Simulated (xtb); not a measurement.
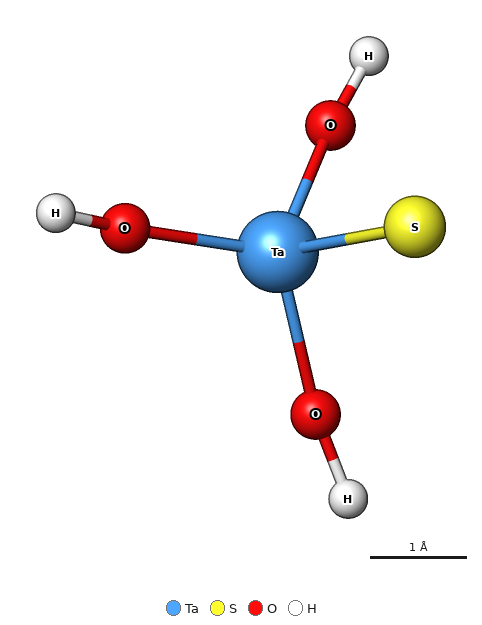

**Figure 1.** The structure as given in the input (ball-and-stick view, seen at a tilt). Sticks mark near contacts. Bond lengths as drawn: H–O 0.96 Å, O–Ta 1.83 Å and S–Ta 2.26 Å.

# Energy and gradient calculation of TaH3SO3 (charge +1)

TaH3SO3 (TaS(OH)3), charge +1, multiplicity 2, computed with GFN2-xTB (xtb 6.7.1).

The geometry is that of the parent species in another charge or spin state. The geometry comes from this level: GFN2-xTB.

**Input (coord)**
```
$coord
     -0.006103815383     -0.011999760891     -0.041460591174  ta
      0.025265638286     -0.047961249043      4.229320450480  s
      3.322705444929      0.603729702295     -0.718587256150  o
      5.101863694003      0.943181206062     -0.709119728266  h
     -2.168479625269      2.602738688708     -0.672685808583  o
     -3.321439328426      3.999454164680     -0.694606631629  h
     -1.165715354498     -3.194147376671     -0.709081933743  o
     -1.788077756382     -4.894995375141     -0.683759603673  h
$end
```

Hardware: 1 thread of Arm Neoverse V2, 128 GiB of memory available, shared host.

Launched with:
```bash
xtb --chrg 1 -u 1 --grad --gfn 2 -- coord | tee xtb.out
```

**What the program printed**
```
* xtb version 6.7.1
   ID    Z sym.   atoms
    1   73 ta     1
    2   16 s      2
    3    8 o      3, 5, 7
    4    1 h      4, 6, 8

           -------------------------------------------------
          |                Calculation Setup                |
           -------------------------------------------------

          program call               : xtb --chrg 1 -u 1 --grad --gfn 2 -- coord
          coordinate file            : coord
          omp threads                :                     1

           -------------------------------------------------
          |                 G F N 2 - x T B                 |
           -------------------------------------------------

      * Hamiltonian:
        H0-scaling (s, p, d)           1.850000    2.230000    2.230000
        zeta-weighting                 0.500000
      * Dispersion:
        s8                             2.700000
        a1                             0.520000
        a2                             5.000000
        s9                             5.000000
      * Repulsion:
        kExp                           1.500000    1.000000
        rExp                           1.000000
      * Coulomb:
        alpha                          2.000000
        third order                    shell-resolved
        anisotropic                    true
        a3                             3.000000
        a5                             4.000000
        cn-shift                       1.200000
        cn-exp                         4.000000
        max-rad                        5.000000

          ...................................................
          :                      SETUP                      :
          :.................................................:
          :  # basis functions                  35          :
          :  # atomic orbitals                  33          :
          :  # shells                           15          :
          :  # electrons                        31          :
          :  max. iterations                   250          :
          :  Hamiltonian                  GFN2-xTB          :
          :  restarted?                      false          :
          :  GBSA solvation                  false          :
          :  PC potential                    false          :
          :  electronic temp.          300.0000000     K    :
          :  accuracy                    1.0000000          :
          :  -> integral cutoff          0.2500000E+02      :
          :  -> integral neglect         0.1000000E-07      :
          :  -> SCF convergence          0.1000000E-05 Eh   :
          :  -> wf. convergence          0.1000000E-03 e    :
          :  Broyden damping             0.4000000          :
          :  net charge                          1          :
          :  unpaired electrons                  1          :
          ...................................................

 iter      E             dE          RMSdq      gap      omega  full diag
   1    -18.0064422 -0.180064E+02  0.186E+01    2.29       0.0  T
   2    -18.3499458 -0.343504E+00  0.159E+01    6.14       1.0  T
   3    -18.5873767 -0.237431E+00  0.656E+00    4.58       1.0  T
   4    -18.6050906 -0.177138E-01  0.436E+00    3.95       1.0  T
   5    -18.5958096  0.928101E-02  0.566E+00    3.50       1.0  T
   6    -18.6040619 -0.825239E-02  0.288E+00    3.69       1.0  T
   7    -18.6102324 -0.617045E-02  0.503E-01    4.02       1.0  T
   8    -18.6104084 -0.176039E-03  0.230E-01    3.99       1.0  T
   9    -18.6104282 -0.198183E-04  0.167E-01    3.98       1.0  T
  10    -18.6104361 -0.782279E-05  0.112E-01    3.99       1.0  T
  11    -18.6104434 -0.735331E-05  0.190E-02    3.98       1.9  T
  12    -18.6104435 -0.855052E-07  0.109E-02    3.98       3.2  T
  13    -18.6104435 -0.296799E-07  0.297E-03    3.98      11.9  T
  14    -18.6104435 -0.376157E-08  0.301E-03    3.98      11.7  T
  15    -18.6104435 -0.352208E-08  0.577E-04    3.98      61.3  T
  16    -18.6104435 -0.128146E-09  0.153E-04    3.98     230.5  T

   *** convergence criteria satisfied after 16 iterations ***

         #    Occupation            Energy/Eh            Energy/eV
      -------------------------------------------------------------
         1        2.0000           -0.9391058             -25.5544
       ...           ...                  ...                  ...
        10        2.0000           -0.6768231             -18.4173
        11        2.0000           -0.6648803             -18.0923
        12        2.0000           -0.6645832             -18.0842
        13        2.0000           -0.6510502             -17.7160
        14        2.0000           -0.6317027             -17.1895
        15        1.5013           -0.5968318             -16.2406
        16        1.4987           -0.5968222             -16.2404 (HOMO)
        17                         -0.4506474             -12.2627 (LUMO)
        18                         -0.4497340             -12.2379
        19                         -0.4301726             -11.7056
        20                         -0.3655613              -9.9474
        21                         -0.3637833              -9.8990
       ...                                ...                  ...
        33                          0.6896244              18.7656
      -------------------------------------------------------------
                  HL-Gap            0.1461748 Eh            3.9776 eV
             Fermi-level           -0.5602809 Eh          -15.2460 eV

 SCC (total)                   0 d,  0 h,  0 min,  0.006 sec
 SCC setup                      ...        0 min,  0.000 sec (  0.930%)
 Dispersion                     ...        0 min,  0.000 sec (  0.440%)
 classical contributions        ...        0 min,  0.000 sec (  0.077%)
 integral evaluation            ...        0 min,  0.001 sec ( 13.163%)
 iterations                     ...        0 min,  0.004 sec ( 63.432%)
 molecular gradient             ...        0 min,  0.001 sec ( 20.654%)
 printout                       ...        0 min,  0.000 sec (  1.147%)

         :::::::::::::::::::::::::::::::::::::::::::::::::::::
         ::                     SUMMARY                     ::
         :::::::::::::::::::::::::::::::::::::::::::::::::::::
         :: total energy             -18.524599161616 Eh    ::
         :: gradient norm              0.079115012203 Eh/a0 ::
         :: HOMO-LUMO gap              3.977619795416 eV    ::
         ::.................................................::
         :: SCC energy               -18.610434679546 Eh    ::
         :: -> isotropic ES            0.173753445882 Eh    ::
         :: -> anisotropic ES         -0.003247810262 Eh    ::
         :: -> anisotropic XC         -0.000514602656 Eh    ::
         :: -> dispersion             -0.004606073096 Eh    ::
         :: repulsion energy           0.085835517930 Eh    ::
         :: add. restraining           0.000000000000 Eh    ::
         :: total charge               1.000000000000 e     ::
         :::::::::::::::::::::::::::::::::::::::::::::::::::::

           -------------------------------------------------
          |                Property Printout                |
           -------------------------------------------------

    * Orbital Energies and Occupations

         #    Occupation            Energy/Eh            Energy/eV
      -------------------------------------------------------------
         1        2.0000           -0.9391058             -25.5544
       ...           ...                  ...                  ...
         4        2.0000           -0.8952372             -24.3606
         5        2.0000           -0.8004756             -21.7820
         6        2.0000           -0.7467757             -20.3208
         7        2.0000           -0.7464639             -20.3123
         8        2.0000           -0.6772062             -18.4277
         9        2.0000           -0.6770146             -18.4225
        10        2.0000           -0.6768231             -18.4173
        11        2.0000           -0.6648803             -18.0923
        12        2.0000           -0.6645832             -18.0842
        13        2.0000           -0.6510502             -17.7160
        14        2.0000           -0.6317027             -17.1895
        15        1.5013           -0.5968318             -16.2406
        16        1.4987           -0.5968222             -16.2404 (HOMO)
        17                         -0.4506474             -12.2627 (LUMO)
        18                         -0.4497340             -12.2379
        19                         -0.4301726             -11.7056
        20                         -0.3655613              -9.9474
        21                         -0.3637833              -9.8990
        22                         -0.2853032              -7.7635
        23                         -0.1799153              -4.8957
        24                         -0.1799090              -4.8956
        25                         -0.1613362              -4.3902
        26                         -0.1382523              -3.7620
        27                         -0.1379006              -3.7525
       ...                                ...                  ...
        33                          0.6896244              18.7656
      -------------------------------------------------------------
                  HL-Gap            0.1461748 Eh            3.9776 eV
             Fermi-level           -0.5602809 Eh          -15.2460 eV

     #   Z          covCN         q      C6AA      α(0)
     1  73          2.999     1.268   255.227    34.775
     2  16          0.829     0.121   134.302    19.602
     3   8          1.527    -0.524    23.508     6.540
     4   1          0.807     0.394     0.495     1.105
     5   8          1.527    -0.523    23.498     6.539
     6   1          0.807     0.394     0.494     1.104
     7   8          1.527    -0.525    23.527     6.543
     8   1          0.807     0.394     0.496     1.106

 Mol. C6AA /au·bohr⁶  :       1906.774414
 Mol. C8AA /au·bohr⁸  :     131958.066649
 Mol. α(0) /au        :         77.312831

Wiberg/Mayer (AO) data.
largest (>0.10) Wiberg bond orders for each atom

 ---------------------------------------------------------------------------
     #   Z sym  total        # sym  WBO       # sym  WBO       # sym  WBO
 ---------------------------------------------------------------------------
     1  73      5.283 --     2      1.370     5      1.261     3      1.260
                             7      1.258
     2  16      1.644 --     1      1.370
     3   8      2.234 --     1      1.260     4      0.789
     4   1      0.844 --     3      0.789
     5   8      2.235 --     1      1.261     6      0.789
     6   1      0.844 --     5      0.789
     7   8      2.233 --     1      1.258     8      0.790
     8   1      0.845 --     7      0.790
 ---------------------------------------------------------------------------

Topologies differ in total number of bonds
Writing topology from bond orders to xtbtopo.mol

molecular dipole:
                 x           y           z       tot (Debye)
 q only:       -0.001      -0.002       0.736
   full:       -0.010      -0.005       0.171       0.436
molecular quadrupole (traceless):
                xx          xy          yy          xz          yz          zz
 q only:        2.433       0.081       2.566       0.047      -0.165      -4.999
  q+dip:        4.693       0.093       4.860       0.019      -0.123      -9.553
   full:        5.129       0.088       5.276       0.013      -0.115     -10.405

           -------------------------------------------------
          | TOTAL ENERGY              -18.524599161616 Eh   |
          | GRADIENT NORM               0.079115012203 Eh/α |
          | HOMO-LUMO GAP               3.977619795416 eV   |
           -------------------------------------------------

------------------------------------------------------------------------
------------------------------------------------------------------------
 total:
 *  cpu-time:     0 d,  0 h,  0 min,  0.012 sec
 * ratio c/w:     1.000 speedup
 SCF:
 *  cpu-time:     0 d,  0 h,  0 min,  0.006 sec
 * ratio c/w:     1.000 speedup
```

**Standard error**
```
normal termination of xtb
```

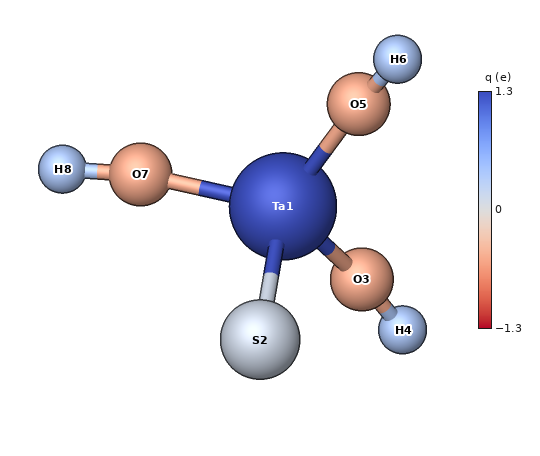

**Figure 2.** Mulliken charges, as the colour of each atom (ball-and-stick view, seen at a tilt; atoms are numbered from 1 in the order of the input). By element: Ta +1.27, S +0.12, O −0.52 and H +0.39 e.

**Results in brief**

| quantity | value |
| --- | --- |
| outcome | converged |
| electrons treated | 31 |
| total energy | −18.524599 hartree |
| dispersion energy | −0.004606 hartree |
| basis functions | 35 |
| largest force | 3.011 eV/Å |
| peak memory | 0.072 GiB |
